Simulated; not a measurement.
# ZrGe2P4 monolayer in a perpendicular field

What dipole does a perpendicular field induce in the ZrGe2P4 monolayer, and does the gap follow? A positive field points along +c.

Calculated with an electronic-structure code; plane-wave DFT, PBE-D3(BJ), built-in PAW (set soft_1); PAW set soft_1.

**1. The structure**

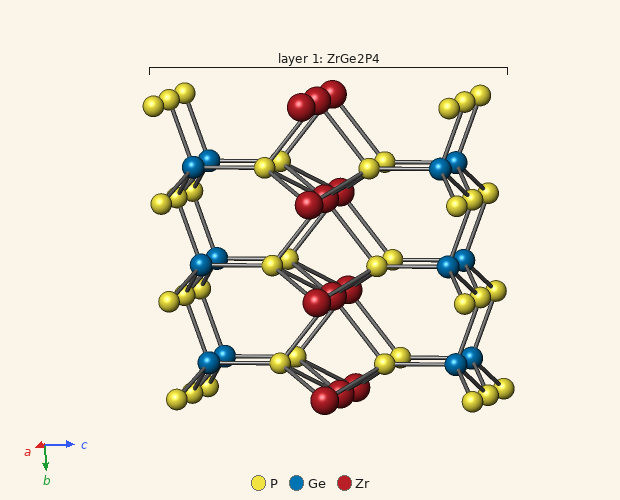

The cell as given, from the side, with the c axis across the page (phosphorus yellow, germanium blue, zirconium red). 2×3×1 cells are drawn. Bonds to atoms that aren't drawn are left out. Some periodic images of atoms are drawn too.

The cell holds 7 atoms: 4 P, 2 Ge and 1 Zr. Its edges and angles: a = 3.580 Å, b = 3.580 Å, c = 49.243 Å, α = 90.0°, β = 90.0°, γ = 120.0°. Vacuum lies along c.

**2. Relaxing the slab**

The starting cell is a guess, so the in-plane lattice and the atoms are relaxed first, with the slab cut off from its images along the normal.

Contents of input.yaml:

```yaml
crystal:
  lattice:
    - [3.58, 0.0, 0.0]
    - [-1.79, 3.1003709455, 0.0]
    - [0.0, 0.0, 49.2434893957]
  atoms:
    - { symbol: P, position: [0.0, 0.0, 0.4071604236] }
    - { symbol: Ge, position: [0.3333333333, 0.6666666667, 0.4224633457] }
    - { symbol: P, position: [0.3333333333, 0.6666666667, 0.4671393024] }
    - { symbol: Zr, position: [0.0, 0.0, 0.5] }
    - { symbol: P, position: [0.3333333333, 0.6666666667, 0.5328606976] }
    - { symbol: Ge, position: [0.3333333333, 0.6666666667, 0.5775366543] }
    - { symbol: P, position: [0.0, 0.0, 0.5928395764] }
  periodic: [true, true, false]
kpoints:
  mp_grid: { grid: [12, 12, 1] }
hamiltonian:
  xc: pbe
  dispersion: d3bj
  pseudopotentials: { kind: paw, paw: { folder: soft_1 } }
scf:
  occupations: { method: fermi_dirac, width: 0.05 }
  convergence: { dr2_threshold: 1.0e-09 }
relax:
  f_tol: 0.004
  max_steps: 90
  cell: {}
output:
  write_potential: true
  write_density: true
  volumetric_format: npy
```

Launch:

```bash
dft run input.yaml --threads 2 --pin off --max-ram 3072MiB --backend cpu --events-out ev --progress --plain --runs-dir out
```

Numbers of over 12 decimals in the logs are rounded to 6 here.

Output:

```text
Warning: relax.cell: scf.convergence.dr2_threshold = 1e-9 eV is looser than the 1.9100988191e-10 eV advised for a relaxation that steers and ends on the stress (1e-10 eV for each atom of the cell: 7, times the square of relax.cell.stress_2d_tol = 0.05 N/m over 19.1 Å (the atoms' height at the walk's start and 5 Å past either face), 2.612e-2 GPa, over a crystal's default 0.05). What an SCF threshold leaves in a stress goes as its square root, and in the free energy as the threshold itself, and one threshold admits the most on a small cell: [figures from the program's tests cut] Set scf.convergence.dr2_threshold to 1.9100988191e-10 eV or tighter. [rest of the remark cut]
Engine: dft, aarch64-unknown-linux-gnu
Pseudopotentials: kind: paw
Pseudopotential: P, paw, valence charge 5, recommended cutoff 420 eV (normal), soft_1/P.paw
Pseudopotential: Ge, paw, valence charge 14, recommended cutoff 420 eV (normal), soft_1/Ge.paw
Pseudopotential: Zr, paw, valence charge 12, recommended cutoff 420 eV (normal), soft_1/Zr.paw
Functional definition: PBE
  parameter kappa = 0.804
  parameter beta = 0.066725
  exchange = pbe_x(kappa = kappa, mu = beta*pi^2/3)
  correlation = pbe_c(beta = beta)
Crystal: 7 atoms, lattice volume = 546.570 Å³
Basis set: ecut = 420 eV, 10515 PW (Γ), exchange–correlation on 48×48×720 points (8 copies of the dense FFT grid, shifted against one another)
Bands: 37, of which v1, the nominal top of the filled ones, is band 30 counted from 1 (29 counted from 0)
Symmetry: 12 space group operations
Space group: P-6m2 (ITA 187), of the structure as read, at distance tolerance 8.2e-5 Å
k-points: 19 of 144 (time reversal used)
Non-local potential: P, projectors of the file, l = 0: 2, l = 1: 2, l = 2: 1
Non-local potential: Ge, projectors of the file, l = 0: 2, l = 1: 2, l = 2: 3, l = 3: 1
Non-local potential: Zr, projectors of the file, l = 0: 3, l = 1: 2, l = 2: 2, l = 3: 1
PAW form: soft (Blöchl's): semilocal exchange-correlation on the pseudo side does not see the compensation charge
PAW one-centre angular grid: P, 110 points (default); XC on 64 Gauss nodes
PAW one-centre angular grid: Ge, 590 points (default); XC on 64 Gauss nodes
PAW one-centre angular grid: Zr, 590 points (default); XC on 64 Gauss nodes
Initial density: superposition of atomic densities (neutral atoms: chi_scale 0, normalization atom)
Initial wavefunctions: pseudopotential atomic-orbital guess
Functional: x = pbe(κ = 0.804, μ = 0.219515), c = pbe(β = 0.066725)
SCF iter   1: F=—  HF=-15800.762943 eV  |F-HF|=—  |Δ(HF+E_count)|=         —  Δρ=2.43e-2  dr2=7.43e0  ethr=3.10e-3  ⟨swp⟩=13.6  Hψ=5071  notcnv=0  defer=5
preconditioner: auto → LDOS  [metal: Δε(μ)=0.021 eV  Ē_g=8.247 eV  σ=0.050 eV  W_gap=0.10  n_scr=28 (ndim 8)  ℏωp=9.0 eV  f_vac=0.728  D(μ)=1.85/eV (n_scr^D=12)  β→1.0]
SCF iter   2: F=—  HF=-15799.814309 eV  |F-HF|=—  |Δ(HF+E_count)|=   9.49e-1  Δρ=1.14e-2  dr2=1.86e0  ethr=3.10e-3  ⟨swp⟩=5.8  Hψ=2155  notcnv=0  defer=27
SCF iter   3: F=—  HF=-15799.436268 eV  |F-HF|=—  |Δ(HF+E_count)|=   3.78e-1  Δρ=4.70e-3  dr2=6.20e-1  ethr=3.10e-3  ⟨swp⟩=5.4  Hψ=2088  notcnv=0  defer=18
SCF iter   4: F=—  HF=-15799.297779 eV  |F-HF|=—  |Δ(HF+E_count)|=   1.38e-1  Δρ=1.07e-3  dr2=2.42e-2  ethr=1.03e-3  ⟨swp⟩=4.9  Hψ=1441  notcnv=0  defer=18
SCF iter   5: F=—  HF=-15799.294631 eV  |F-HF|=—  |Δ(HF+E_count)|=   3.15e-3  Δρ=3.48e-4  dr2=7.10e-4  ethr=4.03e-5  ⟨swp⟩=3.6  Hψ=1722  notcnv=0  defer=18
SCF iter   6: F=—  HF=-15799.295035 eV  |F-HF|=—  |Δ(HF+E_count)|=   4.04e-4  Δρ=1.16e-4  dr2=6.31e-5  ethr=1.18e-6  ⟨swp⟩=3.2  Hψ=1592  notcnv=0  defer=18
SCF iter   7: F=—  HF=-15799.295039 eV  |F-HF|=—  |Δ(HF+E_count)|=   3.97e-6  Δρ=3.25e-5  dr2=8.25e-6  ethr=1.05e-7  ⟨swp⟩=3.5  Hψ=1589  notcnv=0  defer=18
SCF iter   8: F=—  HF=-15799.295045 eV  |F-HF|=—  |Δ(HF+E_count)|=   6.57e-6  Δρ=8.85e-6  dr2=4.27e-7  ethr=1.37e-8  ⟨swp⟩=3.3  Hψ=1507  notcnv=0  defer=18
SCF iter   9: F=—  HF=-15799.295070 eV  |F-HF|=—  |Δ(HF+E_count)|=   2.43e-5  Δρ=2.45e-6  dr2=4.32e-8  ethr=7.12e-10  ⟨swp⟩=3.3  Hψ=1619  notcnv=0  defer=18
SCF iter  10: F=—  HF=-15799.295070 eV  |F-HF|=—  |Δ(HF+E_count)|=   4.92e-8  Δρ=9.36e-7  dr2=5.88e-9  ethr=7.20e-11  ⟨swp⟩=3.1  Hψ=1594  notcnv=0  defer=18
SCF iter  11: F=-15799.295070 eV  HF=-15799.295070 eV  |F-HF|=6.06e-9  |Δ(HF+E_count)|=   1.36e-8  Δρ=3.02e-7  dr2=5.91e-10  ethr=1.67e-12  ⟨swp⟩=13.4  Hψ=6201  notcnv=0
SCF 1 converged in 11 iterations: F = -15799.295070 eV  dr2 = 5.91e-10
  greatest PAW one-centre occupation: 0.998 electrons in one spin orbital (limit 2), on the Ge atom at site 1 (counted from 0), in its partial waves of l = 2
relax step   1: F+E_penalty+E_count = -15799.29506976 eV  Δ(F+E_penalty+E_count) = +0.000e0 eV  max|allowed force component| = 3.190e0 eV/Å  Δτ_max = 0.0000 Å  P = +12.423 N/m  Ω = 546.570 Å³  fix = [c, alpha, beta]  reactions: c +0.000 N/m  (11 SCF iters, accepted)
Crystal: 7 atoms, lattice volume = 550.674 Å³
Basis set: ecut = 420 eV, 10569 PW (Γ), exchange–correlation on 48×48×720 points (8 copies of the dense FFT grid, shifted against one another)
Initial density: handed on by an earlier stage of this run
Initial wavefunctions: those handed on with the density
iter 1 solved again at ethr=5.57e-4 eV; its pass at ethr=3.10e-3 eV (dr2=3.34e-1 eV) is discarded
SCF iter   1: F=—  HF=-15800.566555 eV  |F-HF|=—  |Δ(HF+E_count)|=         —  Δρ=5.88e-3  dr2=3.38e-1  ethr=5.57e-4  ⟨swp⟩=2.5  Hψ=5839  notcnv=0
preconditioner: auto → LDOS  [metal: Δε(μ)=0.009 eV  Ē_g=7.897 eV  σ=0.050 eV  W_gap=0.05  n_scr=28 (ndim 8)  ℏωp=9.0 eV  f_vac=0.726  D(μ)=1.45/eV (n_scr^D=10)  β→1.0]
SCF iter   2: F=—  HF=-15800.565826 eV  |F-HF|=—  |Δ(HF+E_count)|=   7.29e-4  Δρ=4.15e-3  dr2=3.56e-1  ethr=5.57e-4  ⟨swp⟩=6.4  Hψ=2156  notcnv=0  defer=1
SCF iter   3: F=—  HF=-15800.492485 eV  |F-HF|=—  |Δ(HF+E_count)|=   7.33e-2  Δρ=1.08e-3  dr2=3.03e-2  ethr=5.57e-4  ⟨swp⟩=4.0  Hψ=1474  notcnv=0  defer=21
SCF iter   4: F=—  HF=-15800.487870 eV  |F-HF|=—  |Δ(HF+E_count)|=   4.61e-3  Δρ=3.60e-4  dr2=3.87e-3  ethr=5.05e-5  ⟨swp⟩=3.2  Hψ=1405  notcnv=0  defer=26
SCF iter   5: F=—  HF=-15800.487414 eV  |F-HF|=—  |Δ(HF+E_count)|=   4.55e-4  Δρ=1.12e-4  dr2=6.96e-5  ethr=6.45e-6  ⟨swp⟩=2.9  Hψ=1118  notcnv=0  defer=26
SCF iter   6: F=—  HF=-15800.487371 eV  |F-HF|=—  |Δ(HF+E_count)|=   4.38e-5  Δρ=4.33e-5  dr2=9.19e-6  ethr=1.16e-7  ⟨swp⟩=3.3  Hψ=1588  notcnv=0  defer=26
SCF iter   7: F=—  HF=-15800.487376 eV  |F-HF|=—  |Δ(HF+E_count)|=   5.80e-6  Δρ=1.68e-5  dr2=1.75e-6  ethr=1.53e-8  ⟨swp⟩=2.9  Hψ=1411  notcnv=0  defer=26
[...]
SCF iter   8: F=—  HF=-15800.659630 eV  |F-HF|=—  |Δ(HF+E_count)|=   2.32e-5  Δρ=3.60e-6  dr2=1.98e-7  ethr=6.22e-9  ⟨swp⟩=3.4  Hψ=1454  notcnv=0  defer=23
SCF iter   9: F=—  HF=-15800.659630 eV  |F-HF|=—  |Δ(HF+E_count)|=   3.51e-8  Δρ=1.26e-6  dr2=1.27e-8  ethr=3.30e-10  ⟨swp⟩=3.0  Hψ=1447  notcnv=0  defer=23
SCF iter  10: F=—  HF=-15800.659630 eV  |F-HF|=—  |Δ(HF+E_count)|=   1.25e-8  Δρ=3.85e-7  dr2=1.37e-9  ethr=2.11e-11  ⟨swp⟩=3.3  Hψ=1659  notcnv=0  defer=23
SCF iter  11: F=-15800.659630 eV  HF=-15800.659630 eV  |F-HF|=2.29e-10  |Δ(HF+E_count)|=   1.08e-9  Δρ=1.36e-7  dr2=1.57e-10  ethr=1.67e-12  ⟨swp⟩=11.9  Hψ=5489  notcnv=0
SCF 3 converged in 11 iterations: F = -15800.659630 eV  dr2 = 1.57e-10
relax step   3: F+E_penalty+E_count = -15800.65962959 eV  Δ(F+E_penalty+E_count) = -1.722e-1 eV  max|allowed force component| = 1.893e-1 eV/Å  Δτ_max = 0.1269 Å  P = +1.242 N/m  Ω = 567.355 Å³  energy of the carried Pulay correction = -8.953e-4 eV  fix = [c, alpha, beta]  reactions: c +0.000 N/m  (11 SCF iters, accepted)
[...]
relax step   4: F+E_penalty+E_count = -15800.67289630 eV  Δ(F+E_penalty+E_count) = -1.327e-2 eV  max|allowed force component| = 5.485e-2 eV/Å  Δτ_max = 0.0374 Å  P = +0.064 N/m  Ω = 577.481 Å³  energy of the carried Pulay correction = -1.320e-3 eV  fix = [c, alpha, beta]  reactions: c +0.000 N/m  (9 SCF iters, accepted)
[...]
relax step   5: F+E_penalty+E_count = -15800.67315246 eV  Δ(F+E_penalty+E_count) = -2.562e-4 eV  max|allowed force component| = 1.016e-2 eV/Å  Δτ_max = 0.0038 Å  P = -0.008 N/m  Ω = 578.116 Å³  energy of the carried Pulay correction = -1.346e-3 eV  fix = [c, alpha, beta]  reactions: c -0.000 N/m  (7 SCF iters, accepted)
[...]
relax step   6: F+E_penalty+E_count = -15800.67315967 eV  Δ(F+E_penalty+E_count) = -7.210e-6 eV  max|allowed force component| = 6.319e-4 eV/Å  Δτ_max = 0.0009 Å  P = -0.004 N/m  Ω = 578.114 Å³  energy of the carried Pulay correction = -1.346e-3 eV  fix = [c, alpha, beta]  reactions: c -0.000 N/m  (7 SCF iters, accepted)
Basis set: ecut = 420 eV, 11301 PW (Γ), exchange–correlation on 50×50×720 points (8 copies of the dense FFT grid, shifted against one another)
Initial wavefunctions: pseudopotential atomic-orbital guess (no wavefunctions were taken with the density)
iter 1 solved again at ethr=1.16e-6 eV; its pass at ethr=3.10e-3 eV (dr2=6.96e-4 eV) is discarded
SCF iter   1: F=—  HF=-15800.673577 eV  |F-HF|=—  |Δ(HF+E_count)|=         —  Δρ=5.58e-5  dr2=7.52e-7  ethr=1.16e-6  ⟨swp⟩=4.6  Hψ=7756  notcnv=0
eigensolver tolerance schedule: the retry pair's looser diagonalisation over-reported the residual by 925.10 of it (diagonalisation noise at 0.53 of the residual, at the tolerance the schedule requests for it); recorded, not acted on — ethr = c·dr2/N_el stays at c = 1.0e-1
SCF iter   2: F=—  HF=-15800.674439 eV  |F-HF|=—  |Δ(HF+E_count)|=   8.62e-4  Δρ=8.94e-6  dr2=1.03e-6  ethr=1.25e-9  ⟨swp⟩=5.4  Hψ=2338  notcnv=0
SCF iter   3: F=—  HF=-15800.674428 eV  |F-HF|=—  |Δ(HF+E_count)|=   1.07e-5  Δρ=5.69e-6  dr2=1.16e-6  ethr=1.25e-9  ⟨swp⟩=2.8  Hψ=1286  notcnv=0
SCF iter   4: F=—  HF=-15800.674437 eV  |F-HF|=—  |Δ(HF+E_count)|=   8.51e-6  Δρ=2.15e-6  dr2=4.58e-8  ethr=1.25e-9  ⟨swp⟩=3.0  Hψ=1044  notcnv=0
SCF iter   5: F=—  HF=-15800.674438 eV  |F-HF|=—  |Δ(HF+E_count)|=   1.57e-6  Δρ=5.90e-7  dr2=7.45e-9  ethr=7.64e-11  ⟨swp⟩=3.2  Hψ=1477  notcnv=0
SCF iter   6: F=-15800.674439 eV  HF=-15800.674439 eV  |F-HF|=7.65e-9  |Δ(HF+E_count)|=   1.61e-7  Δρ=1.33e-7  dr2=2.38e-10  ethr=1.67e-12  ⟨swp⟩=15.3  Hψ=7214  notcnv=0
SCF 7 converged in 6 iterations: F = -15800.674439 eV  dr2 = 2.38e-10
relax step   7: F+E_penalty+E_count = -15800.67443852 eV  Δ(F+E_penalty+E_count) = -1.279e-3 eV  max|allowed force component| = 6.181e-4 eV/Å  Δτ_max = 0.0000 Å  P = +0.004 N/m  Ω = 578.114 Å³  fix = [c, alpha, beta]  reactions: c +0.000 N/m  stress off target by 3.51e-3 N/m on what of the cell is left free  SCF on the basis re-selected at this cell (its energy is not comparable with the rows above)  (6 SCF iters)
basis re-selected at this cell: Δ(F+E_penalty+E_count) = -1.279e-3 eV, ΔP = +0.008 N/m vs the last step (what re-selecting the basis moved, of the pressure what is left beyond the Pulay correction that the steps carried, after the strain that the cell walked since its last selection, with what the two solves' SCF thresholds leave and, on support functions, any second-order correction that the steps lacked; it is no measure of the basis error at this ecutwfc). The dense FFT grid was sized anew with the basis: this SCF ran on 25×25×360 points, the steps before it on 24×24×360, so part of this shift can come from that change (see relax.cell in the input reference). [rest of the remark cut]
SCF converged after 6 iterations
Free energy (F): -15800.674439 eV
Harris-Foulkes:  -15800.674439 eV  (|F-HF|=7.65e-9)
Internal energy: -15800.668145 eV  (E = F + TS)
E sigma→0 (E₀):  -15800.671292 eV
Entropy (-TS):   -0.006294 eV (-0.899 meV/atom)
Fermi energy:    -5.576188 eV
--- Per-component energies (eV) ---
  E_band       = -1235.822029
  E_kinetic    = 775.125706
  E_local      = -239606.073037  (includes V_loc(G=0)·N_el)
  E_nonlocal   = 642.158423
  E_hartree    = 119110.359917
  E_xc         = -588.423865
  E_vxc        = -555.503852  (∫ρ·V_xc dr)
  E_paw        = -9225.874429  (= ΣΔE_a)
  E_vpaw       = -712.252505  (= ΣTr[D̂ρ^β])
  E_aug_tail   = 0.000006  (compensation charges beyond the density's cutoff)
  E_ewald      = 113094.238433
  E_disp       = -2.179300  (pairwise vdW)
  E_smearing   = -0.006294  (= −TS)
  E_closure    = -0.000000  (closes the sum)
  Σ components = -15800.674439   (vs F -15800.674439, Δ=0.00e0)
--- Forces (eV/Å), atoms counted from 1 ---
  atom   1  P     -0.00000000    -0.00000000     0.00053044
  atom   2  Ge     0.00000000     0.00000000    -0.00061810
  atom   3  P     -0.00000000    -0.00000000     0.00038699
  atom   4  Zr     0.00000000    -0.00000000     0.00000000
  atom   5  P     -0.00000000    -0.00000000    -0.00038699
  atom   6  Ge    -0.00000000     0.00000000     0.00061810
  atom   7  P     -0.00000000    -0.00000000    -0.00053044
  max |Σ_I F_I| component: 9.71e-16 eV/Å
--- 2D stress c σ (N/m, compression-positive) ---
        0.003508      -0.000000       0.000000
       -0.000000       0.003508       0.000000
        0.000000       0.000000       0.000000
  P = ½ c Tr σ = 0.0035 N/m
--- Band table (eV; the first three rows and the last of 19) ---
  k-point 0: bands = [... 26 lower, -6.3083, -6.0979, -5.6112, -5.6112, -4.7367, -3.7624, -3.3988, -2.4642, ... 3 higher]
  k-point 1: bands = [... 26 lower, -6.4359, -6.1870, -5.7352, -5.7306, -4.6033, -3.2357, -3.0853, -2.4804, ... 3 higher]
  k-point 2: bands = [... 26 lower, -6.5252, -6.4229, -6.0331, -6.0320, -4.7047, -3.2253, -3.2197, -2.2780, ... 3 higher]
  k-point 18: bands = [... 26 lower, -7.8672, -7.6515, -6.7061, -5.9453, -4.1326, -3.7009, -3.0515, -2.8670, ... 3 higher]
  the weakly bound empty levels are not read free of the cell's end (no_gap_told)
--- Relaxed structure (6 steps of the walk, 6 accepted, 1 SCFs on fresh bases) ---
  F+E_penalty+E_count = -15800.67443852 eV   max|allowed force component| = 6.181e-4 eV/Å   (the final SCF, on the basis selected at the relaxed cell)
  cell:  # Å, volume = 578.1144 Å³
    - [3.681859, 5.654320702037077e-18, 0]
    - [-1.840930, 3.188584, 0]
    - [0, 0, 49.2434893957]
  atoms:
    - { symbol: P, position: [1.2066363135045472e-17, -5.1357255561990646e-17, 0.401295] }
    - { symbol: Ge, position: [0.333333, 0.666667, 0.422448] }
    - { symbol: P, position: [0.333333, 0.666667, 0.469493] }
    - { symbol: Zr, position: [1.0573552618554941e-17, -5.1357255561990646e-17, 0.500000] }
    - { symbol: P, position: [0.333333, 0.666667, 0.530507] }
    - { symbol: Ge, position: [0.333333, 0.666667, 0.577552] }
    - { symbol: P, position: [9.080742102064478e-18, -5.1357255561990646e-17, 0.598705] }
```

Elapsed: 2.9 min, on 2 threads of Arm Neoverse V1, shared host; peak memory 0.91 GiB.

The steps of the relaxation:

```
step  energy less that of the first step (eV)  largest force component (eV/Å)  volume (Å³)
   1                                   0.0000                          3.1899       546.57
   2                                  -1.1923                          0.7525       550.67
   3                                  -1.3646                          0.1893       567.35
   4                                  -1.3778                          0.0549       577.48
   5                                  -1.3781                          0.0102       578.12
   6                                  -1.3781                          0.0006       578.11
  7*                                  -1.3794                          0.0006       578.11
```

Relaxation steps marked * repeat the geometry before them on a plane-wave basis chosen anew for their cell, so energy and pressure can jump there.

Forces are held to the 12 operations that the run works with; a distortion that breaks them can't arise in this run.

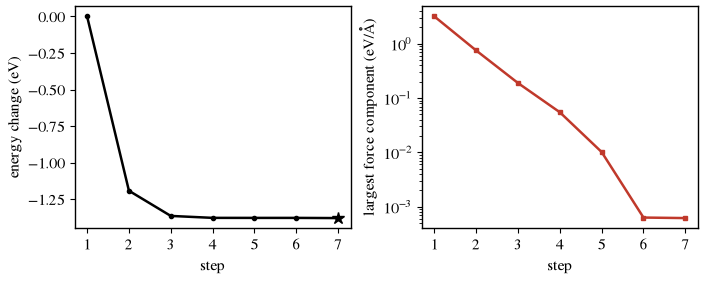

Energy and largest force along the relaxation. Stars mark steps on a basis chosen anew.

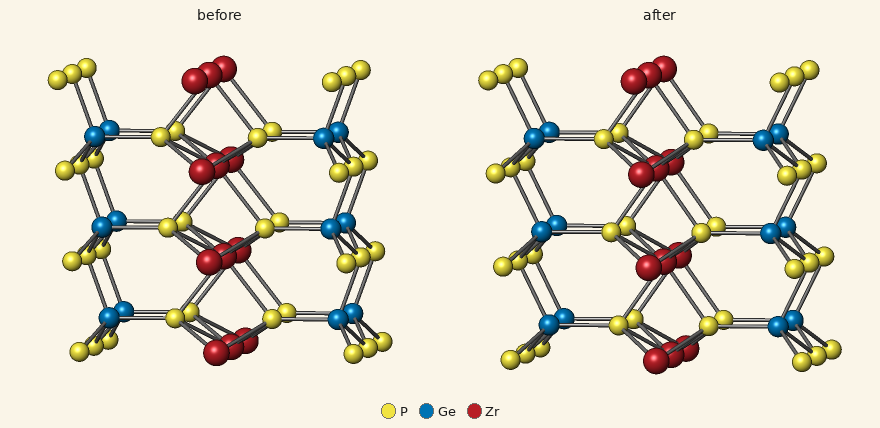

Before and after, at one scale. Bonds to atoms that aren't drawn are left out.

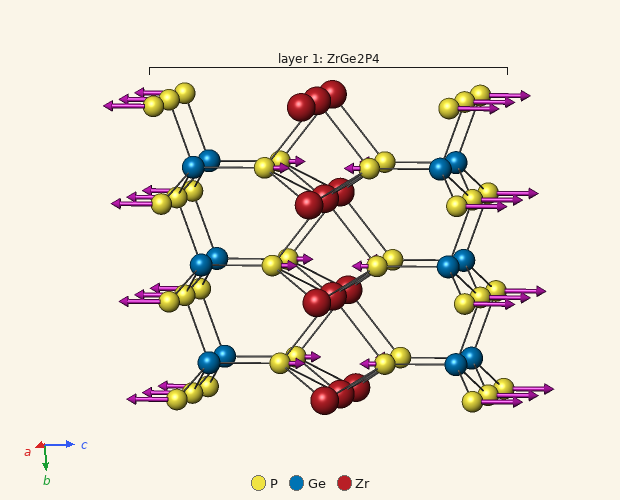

Displacements in the relaxation, exaggerated, measured against the changing cell; the longest in the cell stands for 0.29 Å. Bonds to atoms that aren't drawn are left out. 2×3×1 cells are drawn. Some periodic images of atoms are drawn too.

```
cell as run  before  after  change
      a (Å)   3.580  3.682  +2.8 %
      b (Å)   3.580  3.682  +2.8 %
```

The atoms that moved most (Å, along periodic axes as changes of fractional coordinates times the final cell, across vacuum about the mean position):

```
atom     dx     dy      dz  length
  P1  0.000  0.000  -0.289   0.289
  P7  0.000  0.000   0.289   0.289
  P5  0.000  0.000  -0.116   0.116
  P3  0.000  0.000   0.116   0.116
```

This step gave:

```yaml
energy_at_zero_smearing: -15800.6713 eV
```

The lattice constant a goes from 3.580 to 3.682 Å.

(Part 1 of 2 ends here.)

[Logs are printed without paths, hosts, clocks, repeated set-up lines and the standing remarks that a program may print on its own settings, such as how far it seeks lower states.]

[Hosts, paths, dates, database ids (printed as entryN), source tags and the programs' standing remarks are cut or masked in the printed files.]

[Maps of the electrostatic potential energy from the program leave out the sawtooth potential of an applied field or a dipole correction, so their vacuum need not be flat; planar profiles and work functions include it.]
